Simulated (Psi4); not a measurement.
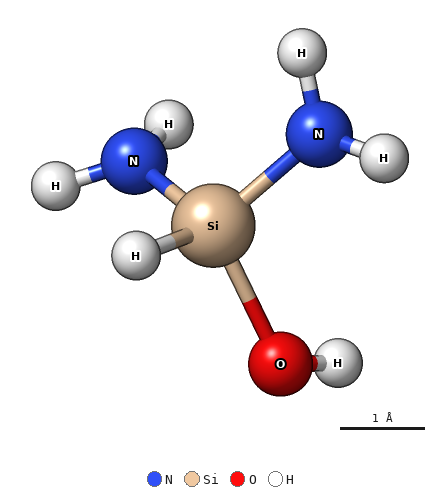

*The structure (ball-and-stick view, seen at a tilt).*

Bond lengths as drawn: H–N 1.01 Å, H–O 0.96 Å, H–Si 1.48 Å, N–Si 1.71 Å and O–Si 1.90 Å.

# Single-point calculation of SiN$_{2}$H$_{6}$O

System: SiN$_{2}$H$_{6}$O, SMILES N[SiH](N)O.
Method: M06-2X/def2-SVP, RKS (Psi4 1.11).

## Input (h6n2osi.py)
```python
import psi4

psi4.set_memory('1600 MB')
psi4.set_num_threads(1)
psi4.core.set_output_file('run.log', False)

molecule = psi4.geometry("""
0 1
N     -0.882669     1.246102     0.082913
Si     0.385131     0.116302     0.307813
N     -0.355769    -1.219198     1.068113
O      1.206700    -0.118300    -1.384200
H     -0.727869     2.066902    -0.479487
H     -1.520369     1.435902     0.838913
H      1.535531     0.490102     1.164713
H     -1.230669    -1.594398     0.740413
H      0.195131    -1.912298     1.546013
H      0.620800    -0.317400    -2.116600
units angstrom
symmetry c1
""")

psi4.set_options({
    'basis': 'def2-SVP',
    'reference': 'rks',
})

e_tot, wfn = psi4.energy('m06-2x', return_wfn=True)
print(f'm06-2x energy: {e_tot:.10f} Eh')
```

Run on 1 thread of Intel Xeon (Granite Rapids), 32 GiB of memory available, shared host.

Command:
```bash
python h6n2osi.py
```

## The program's output
```
=> Loading Basis Set <=

    Name: DEF2-SVP
    Role: ORBITAL
    Keyword: BASIS

         ---------------------------------------------------------
                                   SCF
                              RKS Reference
                        1 Threads,   1525 MiB Core
         ---------------------------------------------------------

  ==> Geometry <==

    Molecular point group: c1
    Full point group: C1

    Geometry (in Angstrom), charge = 0, multiplicity = 1:

       Center              X                  Y                   Z               Mass
    ------------   -----------------  -----------------  -----------------  -----------------
         N           -1.031309152789     1.221642592882     0.027845690801    14.003074004430
         SI           0.236490847211     0.091842592882     0.252745690801    27.976926534650
         N           -0.504409152789    -1.243657407118     1.013045690801    14.003074004430
         O            1.058059847211    -0.142759407118    -1.439267309199    15.994914619570
         H           -0.876509152789     2.042442592882    -0.534554309199     1.007825032230
         H           -1.669009152789     1.411442592882     0.783845690801     1.007825032230
         H            1.386890847211     0.465642592882     1.109645690801     1.007825032230
         H           -1.379309152789    -1.618857407118     0.685345690801     1.007825032230
         H            0.046490847211    -1.936757407118     1.490945690801     1.007825032230
         H            0.472159847211    -0.341859407118    -2.171667309199     1.007825032230

  Running in c1 symmetry.

  Rotational constants: A =      0.22407  B =      0.17406  C =      0.11306 [cm^-1]
  Rotational constants: A =   6717.35924  B =   5218.15510  C =   3389.31261 [MHz]
  Nuclear repulsion =  179.538621338068822

  Charge       = 0
  Multiplicity = 1
  Electrons    = 42
  Nalpha       = 21
  Nbeta        = 21

  ==> Algorithm <==

  SCF Algorithm Type is DF.
  DIIS enabled.
  MOM disabled.
  Fractional occupation disabled.
  Guess Type is SAD.
  Energy threshold   = 1.00e-06
  Density threshold  = 1.00e-06
  Integral threshold = 1.00e-12

  ==> Primary Basis <==

  Basis Set: DEF2-SVP
    Blend: DEF2-SVP
    Number of shells: 44
    Number of basis functions: 90
    Number of Cartesian functions: 94
    Spherical Harmonics?: true
    Max angular momentum: 2

  ==> DFT Potential <==

   => LibXC <=

    Version 7.1.2

   => Composite Functional: M06-2X <=

    Deriv               =              1
    GGA                 =           TRUE
    Meta                =           TRUE

    Exchange Hybrid     =           TRUE
    MP2 Hybrid          =          FALSE

   => Exchange Functionals <=

    1.0000   XC_HYB_MGGA_X_M06_2X

   => Exact (HF) Exchange <=

    0.5400               HF

   => Correlation Functionals <=

    1.0000   XC_MGGA_C_M06_2X

   => LibXC Density Thresholds  <==

    XC_MGGA_C_M06_2X:  1.00E-12
    XC_HYB_MGGA_X_M06_2X:  1.00E-15

   => Molecular Quadrature <=

    Radial Scheme          =       TREUTLER
    Pruning Scheme         =           NONE
    Nuclear Scheme         =       TREUTLER

    Blocking Scheme        =         OCTREE
    BS radius alpha        =              1
    Pruning alpha          =              1
    Radial Points          =             75
    Spherical Points       =            302
    Total Points           =         215958
    Total Blocks           =           1674
    Max Points             =            256
    Max Functions          =             89
    Weights Tolerance      =       1.00E-15

   => Loading Basis Set <=

    Name: (DEF2-SVP AUX)
    Role: JKFIT
    Keyword: DF_BASIS_SCF

  ==> Integral Setup <==

  DFHelper Memory: AOs need 0.031 GiB; user supplied 0.048 GiB.
  SCF_SUBTYPE=INCORE selected. In-core MEM_DF algorithm will be used.
  Using in-core AOs.

  ==> MemDFJK: Density-Fitted J/K Matrices <==

    J tasked:                   Yes
    K tasked:                   Yes
    wK tasked:                   No
    Memory [MiB]:                48
    Algorithm:                 Core
    Schwarz Cutoff:           1E-12
    Mask sparsity (%):       0.8148
    Fitting Condition:        1E-10

   => Auxiliary Basis Set <=

  Basis Set: (DEF2-SVP AUX)
    Blend: DEF2-UNIVERSAL-JKFIT
    Number of shells: 149
    Number of basis functions: 467
    Number of Cartesian functions: 554
    Spherical Harmonics?: true
    Max angular momentum: 4

  Cached 100.0% of DFT collocation blocks in 1.070 [GiB].

  Minimum eigenvalue in the overlap matrix is 1.4456245759E-02.
  Reciprocal condition number of the overlap matrix is 2.9304718991E-03.
    Using symmetric orthogonalization.

  ==> Pre-Iterations <==

  SCF Guess: Superposition of Atomic Densities via on-the-fly atomic UHF (no occupation information).

   -------------------------
    Irrep   Nso     Nmo
   -------------------------
     A         90      90
   -------------------------
    Total      90      90
   -------------------------

  ==> Iterations <==

                           Total Energy        Delta E     RMS |[F,P]|

   @DF-RKS iter SAD:  -476.76381535447240   -4.76764e+02   0.00000e+00
   @DF-RKS iter   1:  -477.22838973818079   -4.64574e-01   1.01559e-02 ADIIS/DIIS
   @DF-RKS iter   2:  -477.19116408860691    3.72256e-02   1.07646e-02 ADIIS/DIIS
   @DF-RKS iter   3:  -477.57790485901165   -3.86741e-01   6.60931e-04 ADIIS/DIIS
   @DF-RKS iter   4:  -477.57897111320824   -1.06625e-03   4.04295e-04 ADIIS/DIIS
   @DF-RKS iter   5:  -477.57949090220990   -5.19789e-04   7.63161e-05 DIIS
   @DF-RKS iter   6:  -477.57951331265554   -2.24104e-05   1.23577e-05 DIIS
   @DF-RKS iter   7:  -477.57951397603091   -6.63375e-07   1.91805e-06 DIIS
   @DF-RKS iter   8:  -477.57951400248481   -2.64539e-08   4.08076e-07 DIIS
  Energy and wave function converged.

  ==> Post-Iterations <==

   Electrons on quadrature grid:
      Ntotal   =   42.0000017720 ; deviation = 1.772e-06

    Orbital Energies [Eh]
    ---------------------

    Doubly Occupied:

       1A    -67.052712     2A    -19.588776     3A    -14.734405
       4A    -14.732006     5A     -5.578778     6A     -3.892493
       7A     -3.892442     8A     -3.891493     9A     -1.029145
      10A     -0.946870    11A     -0.920790    12A     -0.608340
      13A     -0.567416    14A     -0.553459    15A     -0.511694
      16A     -0.475440    17A     -0.422238    18A     -0.389470
      19A     -0.352700    20A     -0.325471    21A     -0.322934

    Virtual:

      22A      0.082277    23A      0.104072    24A      0.113666
      25A      0.154019    26A      0.164925    27A      0.175643
      28A      0.180289    29A      0.195182    30A      0.227482
      31A      0.276999    32A      0.409522    33A      0.439209
      34A      0.492870    35A      0.512838    36A      0.550791
      37A      0.584651    38A      0.645350    39A      0.673364
      40A      0.723166    41A      0.743201    42A      0.795807
      43A      0.812830    44A      0.816612    45A      0.846248
      46A      0.884444    47A      0.925570    48A      0.940161
      49A      0.954378    50A      0.992097    51A      1.030957
      52A      1.058818    53A      1.119322    54A      1.144925
      55A      1.158201    56A      1.222119    57A      1.345133
      58A      1.374999    59A      1.426049    60A      1.531621
      61A      1.589896    62A      1.641084    63A      1.701565
      64A      1.743292    65A      1.759547    66A      1.798494
      67A      1.801027    68A      1.919977    69A      1.963147
      70A      2.129735    71A      2.189289    72A      2.198202
      73A      2.213821    74A      2.219863    75A      2.337730
      76A      2.595868    77A      2.632667    78A      2.671164
      79A      2.694294    80A      2.761766    81A      2.811833
      82A      2.829419    83A      2.916612    84A      3.082311
      85A      3.118483    86A      3.142328    87A      3.148767
      88A      3.335892    89A      3.379717    90A      3.792641

    Final Occupation by Irrep:
              A
    DOCC [    21 ]
    NA   [    21 ]
    NB   [    21 ]

  @DF-RKS Final Energy:  -477.57951400248481

   => Energetics <=

    Nuclear Repulsion Energy =            179.5386213380688218
    One-Electron Energy =               -1014.8161921179141700
    Two-Electron Energy =                 379.4960756839923306
    DFT Exchange-Correlation Energy =     -21.7980189066318388
    Empirical Dispersion Energy =           0.0000000000000000
    VV10 Nonlocal Energy =                  0.0000000000000000
    Total Energy =                       -477.5795140024848138

Computation Completed

Properties will be evaluated at   0.000000,   0.000000,   0.000000 [a0]

Properties computed using the SCF density matrix

 Multipole Moments:

 ------------------------------------------------------------------------------------
     Multipole            Electronic (a.u.)      Nuclear  (a.u.)        Total (a.u.)
 ------------------------------------------------------------------------------------

 L = 1.  Multiply by 2.5417464519 to convert [e a0] to [Debye]
 Dipole X            :          0.8799139           -1.8783186           -0.9984047
 Dipole Y            :         -0.1014844            0.0220548           -0.0794296
 Dipole Z            :         -0.9365426            1.2738682            0.3373256
 Magnitude           :                                                    1.0568394

 ------------------------------------------------------------------------------------

	total time  =          7 seconds =       0.12 minutes
```

## Standard output
```
m06-2x energy: -477.5795140025 Eh
```

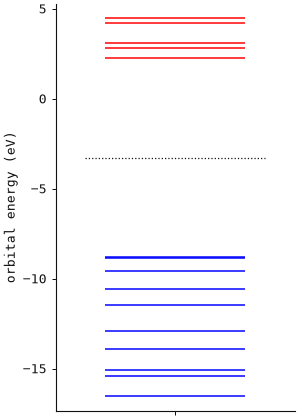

*Orbital energies near the frontier; the dotted line parts filled from empty levels, and levels within 0.02 eV of each other stand side by side.*

Highest filled −8.79 eV, lowest empty 2.24 eV, 11.03 eV apart.

## Key numbers

| quantity | value |
| --- | --- |
| outcome | converged |
| total energy | −477.579514 hartree |
| basis functions | 90 |
| HOMO | −8.79 eV |
| LUMO | 2.24 eV |
| dipole moment | 2.69 D |
| wall time | 8.7 s |
| peak memory | 1.3 GiB |
